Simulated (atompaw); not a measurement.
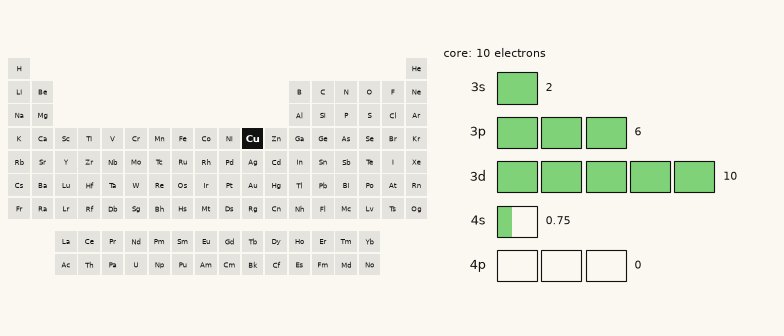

Figure 1. Left, the place of copper in the periodic table; right, the valence shells of the reference configuration: a box for each of the 2l + 1 orbitals, shaded by the share of the shell that is filled, with the electron count at the right.

# Pseudopotential generation for Cu

Copper (Cu, Z = 29), core [Ne], reference valence 3s2 3p6 3d10 4s0.75 4p0 (an ion of charge +0.25), valence charge 19. Computed at this level: PAW (atompaw) potential, PBEsol, scalar-relativistic, made with atompaw 4.2.0.5.

**Input**
```
Cu 29
GGA-PBESOL scalarrelativistic loggrid 1500 logderivrange -11 5 401
4 4 3 0 0 0
4 0 0.75
4 1 0
0 0 0
c
c
v
v
c
v
v
v
2
1.60 1.45 1.20 1.20
n
n
y
2.05
n
custom polynom vanderbiltortho sinc
bessel
1.10
1.35
1.00
1.60
1.55
1.60
```

The lines that ask for output files, and the closing END, are left off the end of the input.

Launched with:
```bash
atompaw < Cu.input > Cu.log
```

**The program's output**
```
 Completed calculations for Cu (AE)

 Exchange-correlation type: GGA, Perdew-Burke-Ernzerhof modified (PBEsol)

 Radial integration grid is logarithmic
 r0 =   2.8831811E-04 h =   8.3612251E-03   n =      1500 rmax =   8.0000000E+01

 Scalar relativistic calculation

 AEatom converged in  38 iterations
   nz     =  29.00
   delta  =       5.969843974071E-16

 All Electron Orbital energies:
  n  l      occupancy      energy
  1  0      2.0000000E+00 -6.5009223E+02
  2  0      2.0000000E+00 -7.8156240E+01
  3  0      2.0000000E+00 -8.5538951E+00
  4  0      7.5000000E-01 -4.6286143E-01
  2  1      6.0000000E+00 -6.7497574E+01
  3  1      6.0000000E+00 -5.4377452E+00
  4  1      0.0000000E+00 -1.4103994E-01
  3  2      1.0000000E+01 -5.1781490E-01

 Total energy
   Total                    :    -3306.88082733310557

 ---
 Completed calculations for Cu (SC)

 Exchange-correlation type: GGA, Perdew-Burke-Ernzerhof modified (PBEsol)

 Radial integration grid is logarithmic
 r0 =   2.8831811E-04 h =   8.3612251E-03   n =      1500 rmax =   8.0000000E+01

 Scalar relativistic calculation

 SCatom converged in   4 iterations
   nz     =  29.00
   delta  =       3.117360715290E-17

 Valence Electron Orbital energies:
  n  l      occupancy      energy
   3  0      2.0000000E+00 -8.5538951E+00
   4  0      7.5000000E-01 -4.6286143E-01
   3  1      6.0000000E+00 -5.4377452E+00
   4  1      0.0000000E+00 -1.4103994E-01
   3  2      1.0000000E+01 -5.1781490E-01

 Total energy
   Total                    :    -3306.88082733224337
   Valence                  :     -483.76927698621432

 PAW parameters:
       lmax =            2
         rc =    1.6114900204581615
        irc =         1033
   rc_shape =    1.4576209869395274
    rc_vloc =    1.2025634968637653
    rc_core =    1.2025634968637653
   Vloc: truncated form - Vps(r)=A.sin(qr)/r for r<rc
   Projector type: polynomial pseudization + Vanderbilt ortho.
   Sinc^2 compensation charge shape zeroed at   1.4576E+00

 Number of basis functions     6
 No.   n  nodes  l      Energy         Cp coeff         Occ
  1    3    2    0   -0.8553895E+01  0.2416050E+00  0.2000000E+01
  2    4    3    0   -0.4628614E+00  0.2304784E+02  0.7500000E+00
  3    3    1    1   -0.5437745E+01 -0.9259008E-01  0.6000000E+01
  4    4    2    1   -0.1410399E+00  0.3678850E+02  0.0000000E+00
  5    3    0    2   -0.5178149E+00  0.1437438E+01  0.1000000E+02
  6  999    1    2    0.2050000E+01  0.1019101E+02  0.0000000E+00

 Eigenvalues of overlap operator (in the basis of projectors):
    1        6.30577746E-01
    2        6.35807258E-01
    3        3.49115717E+00
    4        1.04019547E+02
    5        1.74862673E+02
    6        2.96345688E+03

 Orbital leakage outside PAW augmentation regions
   orb  is_core?  %out_of_sphere
   1 0    T           0.00
   2 0    T           0.00
   3 0    F           0.63
   4 0    F          88.72
   2 1    T           0.00
   3 1    F           1.54
   4 1    F          97.30
   3 2    F          15.33

 Summary of PAW energies
   Total valence energy     :   -483.76945036837446
   Smooth energy            :     95.61471743661534
   One center               :   -579.38416780498983
   Smooth kinetic           :     95.56296126261935
   Vloc energy              :     10.02566086895975
   Smooth exch-corr         :    -21.80636954606569
   One-center xc            :   -110.42105368549639
```

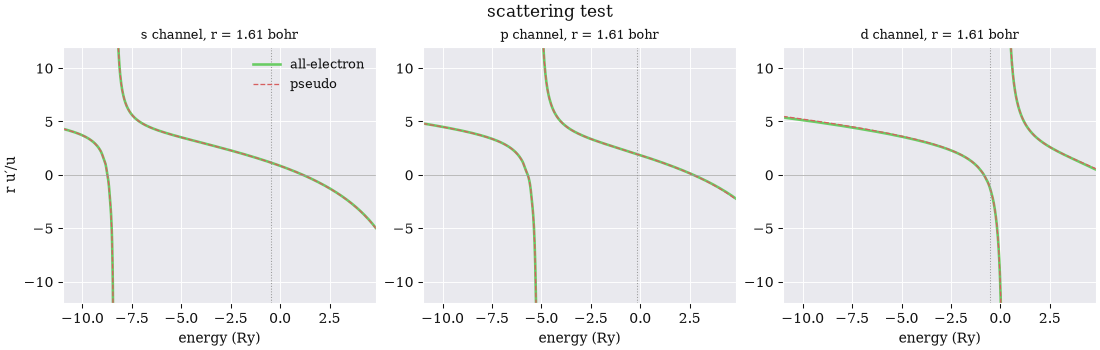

Figure 2. Logarithmic derivatives r u′/u at the test radius against energy, all-electron atom (solid) and pseudo-atom (dashed). Here u = r R(r). The dotted line marks the reference energy of the channel.

- Poles, where the radial function vanishes at the test radius: s: all-electron at -8.4 Ry, pseudo at -8.4 Ry; p: all-electron at -5.1 Ry, pseudo at -5.1 Ry; d: all-electron at 0.2 Ry, pseudo at 0.2 Ry.
- Zeros of the logarithmic derivative: s: all-electron -8.7 and 1.1 Ry, pseudo -8.7 and 1.1 Ry; p: all-electron -5.7 and 2.7 Ry, pseudo -5.7 and 2.7 Ry; d: all-electron -0.8 Ry, pseudo -0.8 Ry.

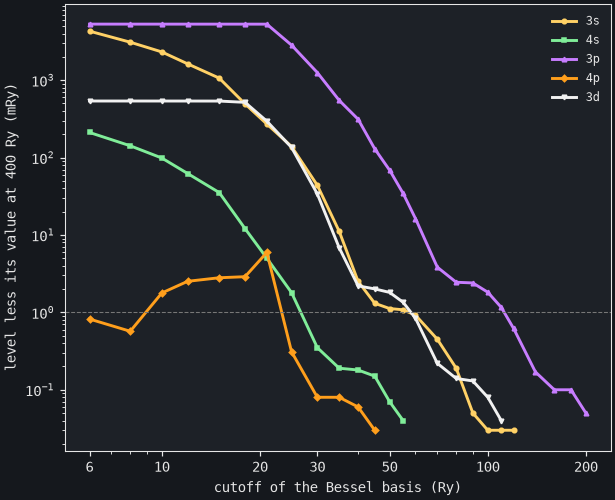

Figure 3. The pseudo-atom Hamiltonian at the reference potential is diagonalised in spherical Bessel functions (20 bohr box) up to the cutoff. Curves: distance of each valence level from its value at 400 Ry.

- Hardest occupied shell: 3p: its level needs 120 Ry to come within 1 mRy, against 60 Ry for 3s.
- Cutoffs from which each level stays within 1 mRy: 3s: 60 Ry; 4s: 30 Ry; 3p: 120 Ry; 4p: 25 Ry; 3d: 60 Ry.
- Cutoffs for 10 and 1 mRy in the occupation-weighted sum of levels: 110 Ry and 160 Ry, on the ladder of cutoffs that was run.

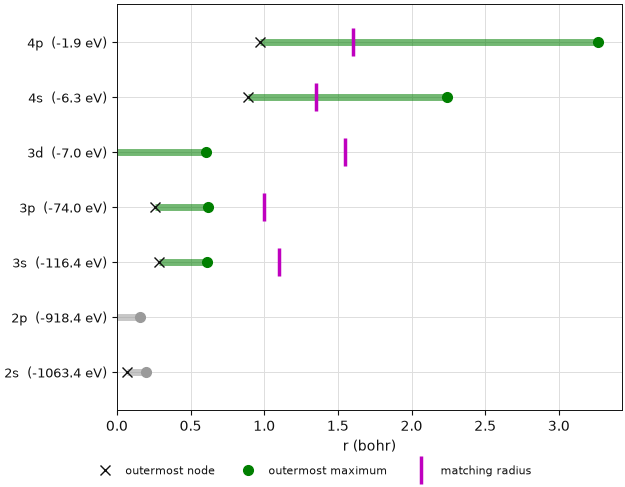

Figure 4. Outer shells of the all-electron reference atom: each bar runs from the outermost node (or the nucleus) to the outermost maximum of u(r); the tick is the radius chosen for the pseudo-wave. Shells without a tick have no pseudo-wave of their own. Levels, nodes and maxima are from ld1.x, scalar-relativistic.

- Radii against the shells: 3s: 1.10 bohr, outside the maximum; 3p: 1.00 bohr, outside the maximum; 3d: 1.55 bohr, outside the maximum; 4s: 1.35 bohr, between node and maximum; 4p: 1.60 bohr, between node and maximum.

**Results in brief**

- outcome: generated
- cutoffs needed: 110 Ry and 160 Ry (the cutoffs, on a coarse ladder, from which the occupation-weighted sum of valence levels, in a spherical-Bessel basis at the reference potential, stays within 10 and 1 mRy of its value at 400 Ry); ghost states and empty shells don't enter this sum
- ghost test: no ghost state below the valence levels in the s, p, d, f channels (spherical-Bessel basis up to 400 Ry, 20 bohr box)
- lowest eigenvalue of the overlap operator S in a Bessel basis (separate test): 0.52 (p channel)
- overlap eigenvalues printed by atompaw (projector basis): 0.631, 0.636, 3.49, 104, 175, 2.96e+03
- share of each valence orbital outside the PAW sphere: 3s 1 %, 4s 89 %, 3p 2 %, 4p 97 %, 3d 15 %
- range over which the phases arctan(r u′/u) at the test radius agree within 0.05 rad (a looser test near the poles than one of phase shifts): s: over the whole range computed; p: over the whole range computed; d: up to about 4.7 Ry
- valence energy, all-electron and PAW: −483.7693 and −483.7695 Ry
- hardware: 1 CPU thread, shared host
- wall time: 7.6 s
